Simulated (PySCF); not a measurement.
# doublet CH5P+: levels of theory compared

Wanted: a comparison of 6 runs (U-r2SCAN/STO-3G, UB3LYP/STO-3G, UPBE/STO-3G, RPA/STO-3G, ROCCSD(T)/STO-3G, FCI/STO-3G) of doublet CH5P+. Input form: a Python script.

Program for the calculation: PySCF 2.14.0.

## 1. The structure to begin with

The species is CH5P+ (7 atoms), typed as a doublet with charge +1. As SMILES of the parent species, `C=[PH3]`. Geometry: a GFN2-xTB relaxation, a rough one for these elements and not checked as a minimum. That shape belongs to the parent species and isn't relaxed for this state.

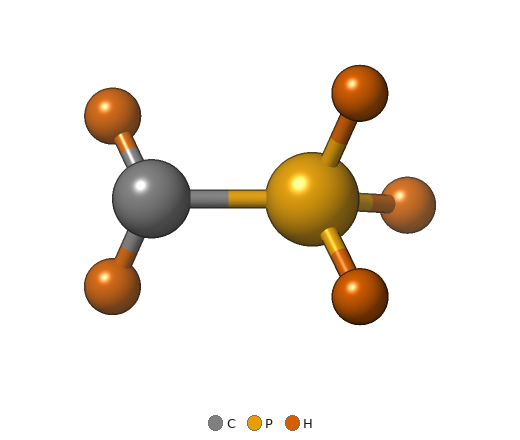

The structure, seen from a chosen angle (carbon grey, phosphorus amber, hydrogen orange).

## 2. The energy at U-r2SCAN/STO-3G (run 1)

geometry.xyz

```xyz
7

C     -0.281680    -1.050340     0.348250
P      0.149100     0.529870    -0.077390
H      0.421910    -1.770040    -0.065370
H     -1.301990    -1.269010     0.039840
H      0.297370     1.296230    -1.271240
H     -0.671430     1.427630     0.575220
H      1.386720     0.835670     0.450710
```

job.py

```python
from pyscf import gto, dft

mol = gto.M(
    atom='geometry.xyz',
    basis='sto-3g',
    max_memory=1860,
    verbose=3,
    charge=1,
    spin=1,
)

ks = dft.UKS(mol, xc='r2scan')
ks.conv_tol = 1e-10
ks.grids.level = 5
ks.kernel()
if not ks.converged:
    ks = ks.newton().run(ks.mo_coeff, ks.mo_occ)

etot = ks.e_tot
print('E(%s) = %.9f' % ('R2SCAN', etot))
```

The run is started by

```
OMP_NUM_THREADS=1 python job.py
```

Standard output:

```text
converged SCF energy = -377.756551291235  <S^2> = 0.7553821  2S+1 = 2.0053749
E(R2SCAN) = -377.756551291
```

Wall time 8.4 s (1 thread of Arm Neoverse V1, shared host); peak memory 0.24 GiB.

## 3. The energy at UB3LYP/STO-3G (run 2)

calc.py

```python
from pyscf import gto, dft

mol = gto.M(
    atom=[
    ('C', (-0.281680, -1.050340, 0.348250)),
    ('P', (0.149100, 0.529870, -0.077390)),
    ('H', (0.421910, -1.770040, -0.065370)),
    ('H', (-1.301990, -1.269010, 0.039840)),
    ('H', (0.297370, 1.296230, -1.271240)),
    ('H', (-0.671430, 1.427630, 0.575220)),
    ('H', (1.386720, 0.835670, 0.450710)),
],
    verbose=3,
    basis='sto-3g',
    spin=1,
    max_memory=1860,
    charge=1,
)

mf = dft.UKS(mol)
mf.xc = 'b3lyp'
mf.conv_tol = 1e-10
mf.grids.level = 5
mf.kernel()
if not mf.converged:
    mf = mf.newton().run(mf.mo_coeff, mf.mo_occ)

energy = mf.e_tot
print('E = %.10f Eh' % energy)
```

The run is started by

```
OMP_NUM_THREADS=1 python calc.py
```

Standard output:

```text
converged SCF energy = -377.799151301775  <S^2> = 0.75364687  2S+1 = 2.0036436
E = -377.7991513018 Eh
```

Run time: 5.7 s. Hardware: 1 thread of Arm Neoverse V1, shared host; peak memory 0.21 GiB.

## 4. The energy at UPBE/STO-3G (run 3)

calc.py

```python
from pyscf import gto, dft

system = gto.Mole()
system.atom = [
    ('C', (-0.281680, -1.050340, 0.348250)),
    ('P', (0.149100, 0.529870, -0.077390)),
    ('H', (0.421910, -1.770040, -0.065370)),
    ('H', (-1.301990, -1.269010, 0.039840)),
    ('H', (0.297370, 1.296230, -1.271240)),
    ('H', (-0.671430, 1.427630, 0.575220)),
    ('H', (1.386720, 0.835670, 0.450710)),
]
system.basis = 'sto-3g'
system.charge = 1
system.spin = 1
system.max_memory = 1860
system.verbose = 3
system.build()

myscf = dft.UKS(system, xc='pbe')
myscf.grids.level = 5
myscf.conv_tol = 1e-10
myscf.kernel()
if not myscf.converged:
    myscf = myscf.newton().run(myscf.mo_coeff, myscf.mo_occ)

e_tot = myscf.e_tot
print('E(%s) = %.9f' % ('PBE', e_tot))
```

The run is started by

```
OMP_NUM_THREADS=1 python calc.py
```

Standard output:

```text
converged SCF energy = -377.559116897468  <S^2> = 0.75298697  2S+1 = 2.0029847
E(PBE) = -377.559116897
```

It took 5.1 s on 1 thread of Arm Neoverse V1, shared host; peak memory 0.21 GiB.

Runs 4 to 5 aren't shown in full; the table further down has their settings and results.

## 5. A single-point energy at FCI/STO-3G (run 6)

job.py

```python
from pyscf import gto, mcscf

mol = gto.Mole()
mol.atom = '''
C     -0.281680    -1.050340     0.348250
P      0.149100     0.529870    -0.077390
H      0.421910    -1.770040    -0.065370
H     -1.301990    -1.269010     0.039840
H      0.297370     1.296230    -1.271240
H     -0.671430     1.427630     0.575220
H      1.386720     0.835670     0.450710
'''
mol.charge = 1
mol.max_memory = 1860
mol.verbose = 3
mol.spin = 1
mol.basis = 'sto-3g'
mol.build()

myscf = mol.ROHF()
myscf.conv_tol = 1e-10
myscf.kernel()
if not myscf.converged:
    myscf = myscf.newton().run(myscf.mo_coeff, myscf.mo_occ)

cas = mcscf.CASCI(myscf, myscf.mo_coeff.shape[-1] - 6, (mol.nelec[0] - 6, mol.nelec[1] - 6))  # full CI above the frozen core
cas.fix_spin_(ss=0.75)
cas.kernel()
energy = cas.e_tot
print('E = %.10f Eh' % energy)
```

The run is started by

```
OMP_NUM_THREADS=1 python job.py
```

Standard output:

```text
converged SCF energy = -376.94053004493
CASCI E = -377.062594623341  E(CI) = -36.9280988127994  S^2 = 0.7500000
E = -377.0625946233 Eh
```

Run time: 77 s. Hardware: 1 thread of Arm Neoverse V1, shared host; peak memory 0.76 GiB.

## 6. The series

```
run             level  integration grid  frozen core orbitals  energy (Eh)  HOMO energy (eV)  LUMO energy (eV)   ⟨S²⟩  wall time
  1   U-r2SCAN/STO-3G                 5                     –  -377.756551            -12.53             -7.95  0.755      8.4 s
  2     UB3LYP/STO-3G                 5                     –  -377.799151            -13.20             -7.77  0.754      5.7 s
  3       UPBE/STO-3G                 5                     –  -377.559117            -11.90             -8.73  0.753      5.1 s
  4        RPA/STO-3G                 –                     6  -377.063702            -17.86             -1.30  0.763     0.91 s
  5  ROCCSD(T)/STO-3G                 –                     6  -377.062247                 –                 –  0.750        1 s
  6        FCI/STO-3G                 –                     6  -377.062595                 –                 –      –       77 s
```

## 7. Summary of results

| quantity | value |
| --- | --- |
| run 6: total energy | -377.06259 Eh |
| run 6: correlation energy (6 core orbitals frozen) | -122.1 mEh |

What this shows: Against full CI in this basis: ROCCSD(T) +0.3 mEh. Totals of different functionals can't be ranked against each other. All runs together took 98 s, the longest 77 s.
